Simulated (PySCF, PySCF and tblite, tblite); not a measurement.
# C5H6O: conformers and averaged spectra, part 2 of 3

PySCF and tblite. Atoms count from 0. The steps go on from the part before.

### 7 Couplings, conformer 1: B3LYP/6-31G*+pcJ-1

The job: settings as JSON, then the geometry in Å.

```
{"job": {"xc": "B3LYP", "basis": {"default": "6-31G*", "H": "pcJ-1"}, "nuclei": ["H", "F", "P", "Si", "B"], "kind": "j"}, "charge": 0, "multiplicity": 1}
C      2.059056    -0.334349    -0.849120
C      1.066403    -0.678337    -0.099224
C      0.051882    -1.007815     0.651147
C     -1.189892    -0.216820     0.763862
C     -1.237456     1.044737    -0.062181
O     -2.100207    -0.571202     1.476019
H      2.863474     0.281215    -0.480080
H      2.135978    -0.659520    -1.874105
H      0.078031    -1.910935     1.246705
H     -1.119909     0.798554    -1.115056
H     -0.419888     1.702262     0.224459
H     -2.186274     1.551525     0.091547
```

Standard output:

```text
coarse grid: 10240 points
cycle   1  E = -269.2025878581  dE =  8.896e-01  |g| = 8.495e-01  |ddm| = 3.507e+00
cycle   2  E = -268.6119604661  dE =  5.906e-01  |g| = 1.861e+00  |ddm| = 3.056e+00
cycle   3  E = -269.3427094783  dE = -7.307e-01  |g| = 2.384e-01  |ddm| = 2.475e+00
cycle   4  E = -269.3567716909  dE = -1.406e-02  |g| = 7.938e-02  |ddm| = 3.446e-01
cycle   5  E = -269.3580290659  dE = -1.257e-03  |g| = 3.854e-02  |ddm| = 9.861e-02
cycle   6  E = -269.3583781666  dE = -3.491e-04  |g| = 7.956e-03  |ddm| = 3.862e-02
cycle   7  E = -269.3583931736  dE = -1.501e-05  |g| = 2.532e-03  |ddm| = 9.109e-03
cycle   8  E = -269.3583945816  dE = -1.408e-06  |g| = 6.105e-04  |ddm| = 2.977e-03
final grid: 99480 points
cycle   9  E = -269.3103136240  dE = -2.495e-05  |g| = 5.829e-03  |ddm| = 3.016e-02
cycle  10  E = -269.3103028802  dE =  1.074e-05  |g| = 9.172e-03  |ddm| = 1.298e-02
cycle  11  E = -269.3103212487  dE = -1.837e-05  |g| = 2.483e-03  |ddm| = 1.015e-02
cycle  12  E = -269.3103224882  dE = -1.240e-06  |g| = 1.810e-04  |ddm| = 2.361e-03
cycle  13  E = -269.3103224921  dE = -3.871e-09  |g| = 1.373e-04  |ddm| = 3.249e-04
cycle  14  E = -269.3103224972  dE = -5.057e-09  |g| = 3.410e-05  |ddm| = 1.567e-04
cycle  15  E = -269.3103224975  dE = -3.016e-10  |g| = 6.599e-06  |ddm| = 3.553e-05
converged SCF energy = -269.3103224975

Indirect spin-spin couplings (Hz)
  i      j    bonds     total        FC       PSO       DSO        SD
  6 H    7 H    2    -19.975   -19.359     3.048    -3.664         -
  6 H    8 H    4     -8.903    -8.362     0.877    -1.417         -
  6 H    9 H    6     -0.345    -0.169     0.300    -0.476         -
  6 H   11 H    6     -0.423    -0.117     0.642    -0.948         -
  7 H    8 H    4     -8.905    -8.365     0.876    -1.416         -
  7 H   10 H    6     -0.344    -0.168     0.298    -0.474         -
  7 H   11 H    6     -0.423    -0.117     0.642    -0.948         -
  8 H    9 H    4     -0.709    -0.176     1.109    -1.642         -
  8 H   10 H    4     -0.703    -0.170     1.109    -1.642         -
  8 H   11 H    4      1.697     2.293     1.302    -1.897         -
  9 H   10 H    2    -19.048   -18.737     2.119    -2.430         -
  9 H   11 H    2    -13.539   -13.053     2.182    -2.669         -
 10 H   11 H    2    -13.509   -13.021     2.183    -2.670         -
```

Wall time 14 s (1 thread of Arm Neoverse N1, shared host); peak memory 0.72 GiB.

In short: HOMO -6.69 eV, LUMO -1.37 eV; dipole 3.48 D.

### 8 Couplings, conformer 2: B3LYP/6-31G*+pcJ-1

The job: settings as JSON, then the geometry in Å.

```
{"job": {"xc": "B3LYP", "basis": {"default": "6-31G*", "H": "pcJ-1"}, "nuclei": ["H", "F", "P", "Si", "B"], "kind": "j"}, "charge": 0, "multiplicity": 1}
C      2.732155     0.188899     0.355605
C      1.465414    -0.047893     0.384355
C      0.176311    -0.259411     0.370176
C     -0.693911     0.228959    -0.719362
C     -2.151262    -0.118540    -0.523746
O     -0.289693     0.847253    -1.675692
H      3.426525    -0.491375    -0.109614
H      3.152126     1.076577     0.799611
H     -0.300272    -0.806179     1.171921
H     -2.739505     0.263519    -1.353662
H     -2.509784     0.316541     0.407286
H     -2.266905    -1.199038    -0.462167
```

Standard output:

```text
coarse grid: 10240 points
cycle   1  E = -269.1956127478  dE =  8.909e-01  |g| = 8.606e-01  |ddm| = 3.524e+00
cycle   2  E = -268.6339921617  dE =  5.616e-01  |g| = 1.845e+00  |ddm| = 3.368e+00
cycle   3  E = -269.3430372775  dE = -7.090e-01  |g| = 2.167e-01  |ddm| = 2.731e+00
cycle   4  E = -269.3542545035  dE = -1.122e-02  |g| = 6.962e-02  |ddm| = 2.659e-01
cycle   5  E = -269.3552709528  dE = -1.016e-03  |g| = 2.945e-02  |ddm| = 7.752e-02
cycle   6  E = -269.3555012511  dE = -2.303e-04  |g| = 6.164e-03  |ddm| = 3.124e-02
cycle   7  E = -269.3555098249  dE = -8.574e-06  |g| = 2.170e-03  |ddm| = 6.910e-03
final grid: 99480 points
cycle   8  E = -269.3074661128  dE = -2.001e-05  |g| = 7.380e-03  |ddm| = 3.181e-02
cycle   9  E = -269.3074422712  dE =  2.384e-05  |g| = 1.306e-02  |ddm| = 1.699e-02
cycle  10  E = -269.3074780413  dE = -3.577e-05  |g| = 2.378e-03  |ddm| = 1.264e-02
cycle  11  E = -269.3074791947  dE = -1.153e-06  |g| = 3.002e-04  |ddm| = 2.268e-03
cycle  12  E = -269.3074792140  dE = -1.932e-08  |g| = 1.409e-04  |ddm| = 4.331e-04
cycle  13  E = -269.3074792193  dE = -5.300e-09  |g| = 3.494e-05  |ddm| = 1.587e-04
cycle  14  E = -269.3074792196  dE = -3.374e-10  |g| = 4.674e-06  |ddm| = 4.266e-05
converged SCF energy = -269.3074792196

Indirect spin-spin couplings (Hz)
  i      j    bonds     total        FC       PSO       DSO        SD
  6 H    7 H    2    -20.969   -20.342     3.065    -3.691         -
  6 H    8 H    4     -8.649    -8.101     0.882    -1.431         -
  6 H    9 H    6     -0.440    -0.145     0.557    -0.852         -
  7 H    8 H    4     -8.657    -8.109     0.880    -1.428         -
  7 H    9 H    6     -0.434    -0.140     0.555    -0.849         -
  8 H    9 H    4      1.184     1.651     1.202    -1.669         -
  8 H   10 H    4      0.612     0.223    -0.561     0.951         -
  8 H   11 H    4      0.630     0.233    -0.578     0.975         -
  9 H   10 H    2    -13.608   -13.093     2.229    -2.744         -
  9 H   11 H    2    -13.551   -13.034     2.230    -2.746         -
 10 H   11 H    2    -18.987   -18.622     2.260    -2.625         -
```

It took 14 s on 1 thread of Arm Neoverse N1, shared host; peak memory 0.72 GiB.

Key values: HOMO -6.64 eV, LUMO -1.29 eV; dipole 2.67 D.

### 9 Excited states, conformer 1: CAM-B3LYP/def2-SVPD in water

The job: settings as JSON, then the geometry in Å.

```
{"job": {"xc": "CAM-B3LYP", "basis": "def2-SVPD", "nstates": 6, "ntriplets": 0, "solvent": "water", "kind": "uv"}, "charge": 0, "multiplicity": 1}
C      2.059056    -0.334349    -0.849120
C      1.066403    -0.678337    -0.099224
C      0.051882    -1.007815     0.651147
C     -1.189892    -0.216820     0.763862
C     -1.237456     1.044737    -0.062181
O     -2.100207    -0.571202     1.476019
H      2.863474     0.281215    -0.480080
H      2.135978    -0.659520    -1.874105
H      0.078031    -1.910935     1.246705
H     -1.119909     0.798554    -1.115056
H     -0.419888     1.702262     0.224459
H     -2.186274     1.551525     0.091547
```

Standard output:

```text
coarse grid: 10240 points
cycle   1  E = -268.8063180593  dE =  9.666e-01  |g| = 7.677e-01  |ddm| = 8.739e+00
cycle   2  E = -268.6434253056  dE =  1.629e-01  |g| = 1.243e+00  |ddm| = 2.408e+00
cycle   3  E = -268.9283796655  dE = -2.850e-01  |g| = 7.029e-02  |ddm| = 1.460e+00
cycle   4  E = -268.9295402236  dE = -1.161e-03  |g| = 3.405e-02  |ddm| = 1.903e-01
cycle   5  E = -268.9298447129  dE = -3.045e-04  |g| = 6.158e-03  |ddm| = 7.711e-02
cycle   6  E = -268.9298587866  dE = -1.407e-05  |g| = 3.096e-03  |ddm| = 2.001e-02
cycle   7  E = -268.9298620150  dE = -3.228e-06  |g| = 9.451e-04  |ddm| = 1.113e-02
final grid: 99480 points
cycle   8  E = -268.9903908453  dE = -2.770e-05  |g| = 3.311e-03  |ddm| = 1.194e-01
cycle   9  E = -268.9903906324  dE =  2.128e-07  |g| = 3.783e-03  |ddm| = 1.248e-02
cycle  10  E = -268.9903934820  dE = -2.850e-06  |g| = 6.886e-04  |ddm| = 5.330e-03
cycle  11  E = -268.9903935704  dE = -8.838e-08  |g| = 1.622e-04  |ddm| = 1.121e-03
cycle  12  E = -268.9903935765  dE = -6.169e-09  |g| = 6.843e-05  |ddm| = 4.177e-04
cycle  13  E = -268.9903935779  dE = -1.400e-09  |g| = 1.360e-05  |ddm| = 1.437e-04
cycle  14  E = -268.9903935781  dE = -1.147e-10  |g| = 6.841e-06  |ddm| = 7.456e-05
converged SCF energy = -268.9903935781

Static polarisability (au): isotropic 91.318, principal 58.531 71.979 143.443

Singlet excitations
state   eV       nm        f      main configurations
  1   4.2206    293.8   0.00025   H->L 0.91
  2   5.5126    224.9   0.00004   H-2->L 0.85
  3   6.0626    204.5   0.47244   H-1->L 0.94
  4   6.3158    196.3   0.00011   H-1->L+1 0.96
  5   7.1301    173.9   0.51054   H->L+1 0.93
  6   7.3480    168.7   0.01102   H->L+2 0.85
```

Run time: 33 s. Hardware: 1 thread of Arm Neoverse N1, shared host; peak memory 0.85 GiB.

This run: HOMO -8.89 eV, LUMO -0.35 eV; dipole 5.44 D; S1 4.22 eV.

### 10 Excited states, conformer 2: CAM-B3LYP/def2-SVPD in water

The job: settings as JSON, then the geometry in Å.

```
{"job": {"xc": "CAM-B3LYP", "basis": "def2-SVPD", "nstates": 6, "ntriplets": 0, "solvent": "water", "kind": "uv"}, "charge": 0, "multiplicity": 1}
C      2.732155     0.188899     0.355605
C      1.465414    -0.047893     0.384355
C      0.176311    -0.259411     0.370176
C     -0.693911     0.228959    -0.719362
C     -2.151262    -0.118540    -0.523746
O     -0.289693     0.847253    -1.675692
H      3.426525    -0.491375    -0.109614
H      3.152126     1.076577     0.799611
H     -0.300272    -0.806179     1.171921
H     -2.739505     0.263519    -1.353662
H     -2.509784     0.316541     0.407286
H     -2.266905    -1.199038    -0.462167
```

Standard output:

```text
coarse grid: 10240 points
cycle   1  E = -268.8027539638  dE =  9.639e-01  |g| = 7.745e-01  |ddm| = 7.799e+00
cycle   2  E = -268.6382459227  dE =  1.645e-01  |g| = 1.253e+00  |ddm| = 2.094e+00
cycle   3  E = -268.9272367623  dE = -2.890e-01  |g| = 6.797e-02  |ddm| = 1.258e+00
cycle   4  E = -268.9283038669  dE = -1.067e-03  |g| = 3.386e-02  |ddm| = 1.802e-01
cycle   5  E = -268.9286006347  dE = -2.968e-04  |g| = 7.094e-03  |ddm| = 7.269e-02
cycle   6  E = -268.9286161314  dE = -1.550e-05  |g| = 3.011e-03  |ddm| = 2.146e-02
cycle   7  E = -268.9286198138  dE = -3.682e-06  |g| = 1.273e-03  |ddm| = 1.092e-02
final grid: 99480 points
cycle   8  E = -268.9890863673  dE = -2.654e-05  |g| = 3.240e-03  |ddm| = 1.050e-01
cycle   9  E = -268.9890861316  dE =  2.357e-07  |g| = 3.767e-03  |ddm| = 1.186e-02
cycle  10  E = -268.9890890204  dE = -2.889e-06  |g| = 6.549e-04  |ddm| = 5.220e-03
cycle  11  E = -268.9890891018  dE = -8.140e-08  |g| = 1.600e-04  |ddm| = 1.012e-03
cycle  12  E = -268.9890891082  dE = -6.366e-09  |g| = 7.483e-05  |ddm| = 3.694e-04
cycle  13  E = -268.9890891097  dE = -1.534e-09  |g| = 1.253e-05  |ddm| = 1.529e-04
cycle  14  E = -268.9890891099  dE = -1.205e-10  |g| = 8.111e-06  |ddm| = 7.310e-05
converged SCF energy = -268.9890891099

Static polarisability (au): isotropic 89.984, principal 58.826 77.261 133.865

Singlet excitations
state   eV       nm        f      main configurations
  1   4.2029    295.0   0.00014   H->L 0.91
  2   5.2865    234.5   0.00003   H-2->L 0.89
  3   5.8889    210.5   0.41016   H-1->L 0.95
  4   6.3238    196.1   0.00013   H-1->L+1 0.91
  5   7.1645    173.1   0.27168   H->L+1 0.94
  6   7.3734    168.2   0.13719   H->L+2 0.87
```

It took 28 s on 1 thread of Arm Neoverse N1, shared host; peak memory 0.86 GiB.

Key values: HOMO -8.99 eV, LUMO -0.41 eV; dipole 4.03 D; S1 4.20 eV.

### 11 Boltzmann average: properties at KT2/pcSseg-1 in water

The job: settings as JSON, then the geometry in Å.

```
{"job": {"study": "conf", "smiles": "C=C=CC(C)=O", "search": {"seed": 4531, "n_embed": 60, "ff_keep": 14, "window": 3.0, "nmax": 7, "temps": [200, 250, 298.15, 350, 400], "t_ref": 298.15, "order": 0.0005}, "level": {"nmr": {"xc": "KT2", "basis": "pcSseg-1", "solvent": "water"}, "sp": {"xc": "PBE0", "basis": "def2-SVP", "solvent": "water"}, "j": {"xc": "B3LYP", "basis": {"default": "6-31G*", "H": "pcJ-1"}, "nuclei": ["H", "F", "P", "Si", "B"]}, "uv": {"xc": "CAM-B3LYP", "basis": "def2-SVPD", "nstates": 6, "ntriplets": 0, "solvent": "water"}}, "kind": "conf"}, "charge": 0, "multiplicity": 1}
C      2.059056    -0.334349    -0.849120
C      1.066403    -0.678337    -0.099224
C      0.051882    -1.007815     0.651147
C     -1.189892    -0.216820     0.763862
C     -1.237456     1.044737    -0.062181
O     -2.100207    -0.571202     1.476019
H      2.863474     0.281215    -0.480080
H      2.135978    -0.659520    -1.874105
H      0.078031    -1.910935     1.246705
H     -1.119909     0.798554    -1.115056
H     -0.419888     1.702262     0.224459
H     -2.186274     1.551525     0.091547
```

Standard output:

```text
conformer  sym    E(xTB)   E(DFT)   G(298.15 K)  weight  dipole/D
    1     Cs      0.000    0.000    0.000   0.8284    4.756
    2     Cs      0.557    0.865    0.933   0.1716    3.481

mean shielding (ppm) by class
class atoms           200 K      250 K   298.15 K      350 K      400 K
  0 C  0            108.477    108.501    108.521     108.54    108.556
  1 C  1            -28.229    -28.046    -27.889    -27.743    -27.625
  2 C  2             93.149     93.299     93.428     93.547     93.644
  3 C  3              -5.93     -5.895     -5.865     -5.837     -5.815
  4 C  4            155.802    155.561    155.354    155.163    155.007
  5 O  5           -254.412   -252.699   -251.225   -249.864   -248.752
  6 H  6,7           26.032     26.032     26.032     26.033     26.033
  7 H  8             25.905     25.881      25.86     25.841     25.825
  8 H  9,10,11       29.172     29.179     29.185      29.19     29.194
```

The search (ETKDG and KDG, MMFF94s, GFN2-xTB) embedded 60 structures, kept 2 distinct ones after the force field and 2 after xTB; 2 were carried on (window 3.0 kcal/mol at the search's own energies). Energies: PBE0/def2-SVP in water with D3(BJ).

Conformer by conformer (298 K):

| no. | group | mirror pair | ΔE xTB | ΔE DFT | ΔG | weight (%) | μ (D) | C1–C2–C3–O5 (°) | A, B, C (GHz) |
| --- | --- | --- | --- | --- | --- | --- | --- | --- | --- |
| 1 | Cs | no | 0.00 | 0.00 | 0.00 | 82.8 | 4.76 | 180 | 8.69, 2.25, 1.83 |
| 2 | Cs | no | 0.56 | 0.86 | 0.93 | 17.2 | 3.48 | 0 | 9.75, 2.12, 1.78 |

Energies in kcal/mol. ΔG holds xTB vibrations and rotation, symmetry numbers and mirror pairs.

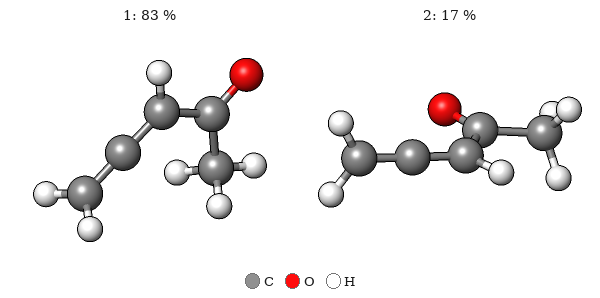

The conformers with their weights.

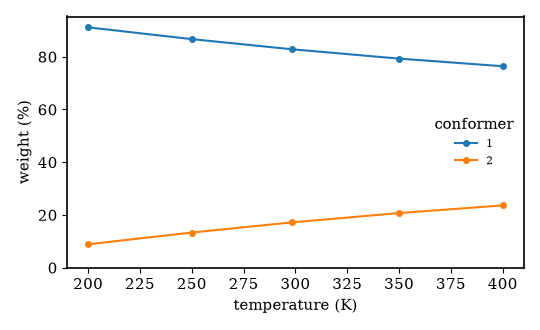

Weights against temperature.

Other ways of weighting, at the same temperature:

| scheme | 1 | 2 | mean μ (D) |
| --- | --- | --- | --- |
| DFT free energy | 83 | 17 | 4.54 |
| DFT energy, symmetry counted | 81 | 19 | 4.52 |
| DFT energy alone | 81 | 19 | 4.52 |
| xTB energy, symmetry counted | 72 | 28 | 4.40 |
| xTB free energy | 74 | 26 | 4.43 |
| lowest conformer only | 100 | 0 | 4.76 |
| equal weights | 50 | 50 | 4.12 |

Shifts against references run at the same level (¹H TMS 31.60, ¹³C TMS 186.5 ppm of shielding), by class of atoms, at 298 K:

| atoms | environment | no. 1 | no. 2 | average |
| --- | --- | --- | --- | --- |
| C1 | central carbon of an allene | 215.1 | 211.0 | 214.4 |
| C3 | ketone carbonyl carbon | 192.5 | 191.7 | 192.3 |
| C2 | terminal carbon of a cumulated C=C=C unit | 93.6 | 90.3 | 93.1 |
| C0 | terminal carbon of a cumulated C=C=C unit | 78.0 | 77.5 | 78.0 |
| C4 | methyl carbon α to a carbonyl | 30.2 | 35.6 | 31.1 |
| H8 | hydrogen on a terminal carbon of a cumulated C=C=C unit | 5.64 | 6.19 | 5.74 |
| H6, H7 | hydrogen on a terminal carbon of a cumulated C=C=C unit | 5.57 | 5.56 | 5.56 |
| H9, H10, H11 | hydrogen on a methyl carbon α to a carbonyl | 2.44 | 2.29 | 2.41 |
| O5 | ketone oxygen | -257.8 (σ) | -219.4 (σ) | -251.2 (σ) |

Couplings (Hz, B3LYP/6-31G*+pcJ-1; one pair named for each class), from conformers that hold 100 % of the weight:

| pair | bonds | no. 1 | no. 2 | average |
| --- | --- | --- | --- | --- |
| H6–H7 | 2 | -20.0 | -21.0 | -20.1 |
| H9–H10 | 2 | -15.4 | -15.4 | -15.4 |
| H6–H8 | 4 | -8.9 | -8.7 | -8.9 |

Effective distances for nuclear Overhauser effects, ⟨r⁻⁶⟩^(−1/6) over all pairs of two classes (Å): H8···H9 3.41; H6···H8 3.94.

Lowest and brightest singlet by conformer (CAM-B3LYP/def2-SVPD in water): no. 1 4.22 and 7.13 eV; no. 2 4.20 and 5.89 eV.

(Part 2 of 3 ends here.)
